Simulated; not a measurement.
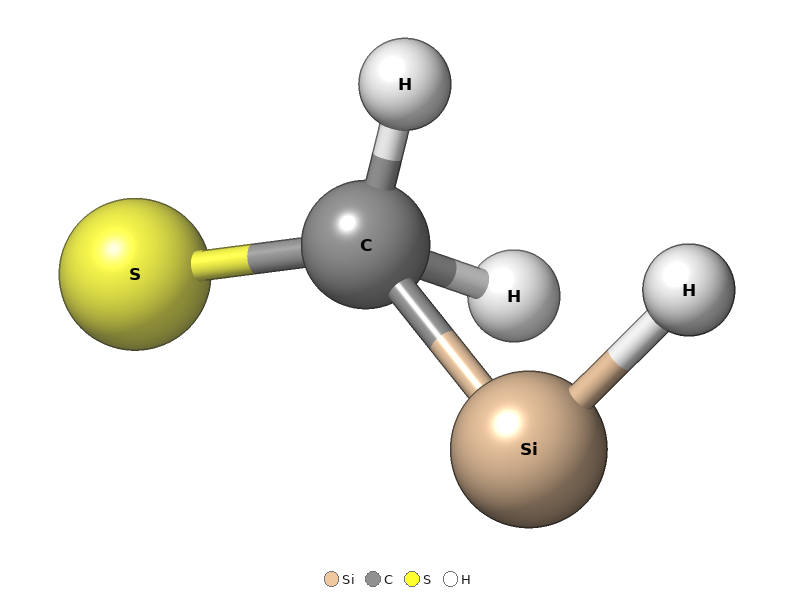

Charge −1, singlet. The geometry was computed by an optimisation with PBE0-D4/def2-TZVPD. No frequency run is at hand to confirm it as a minimum. Method: RHF-CCSD(T), frozen core/def2-TZVPPD.

**Give the T1 diagnostic at this level.**

0.023.

The CCSD(T)/def2-TZVPPD run behind this (6 atoms in its input) needed 34 s of wall time on 2 threads of Arm Neoverse V2. The host was shared, and the program was a development build.
